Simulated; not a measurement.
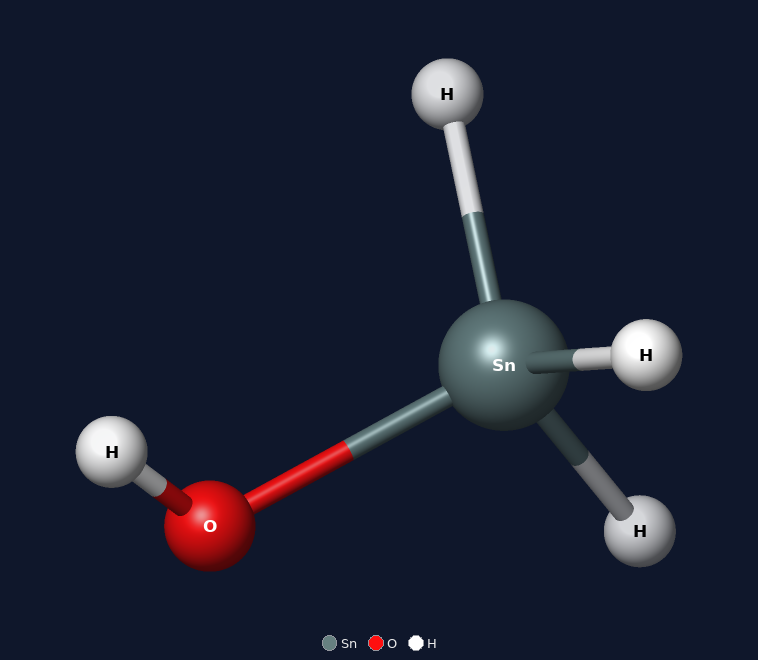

(Drawn from a calculation with the program.)

Question: Give the formula.

Answer: H₄OSn, 6 atoms: 4 hydrogen, 1 oxygen and 1 tin.

Question: How many atoms are distinct by symmetry?

Answer: 5: 1 Sn, 1 O, 2 H, 1 H, 1 H.

Time and hardware: the PBE0-D4/def2-TZVP relaxation behind this (6 atoms in its input) took 7.5 s on 4 threads of Intel Xeon 6975P-C. The host was shared with other jobs. The program was a development build.
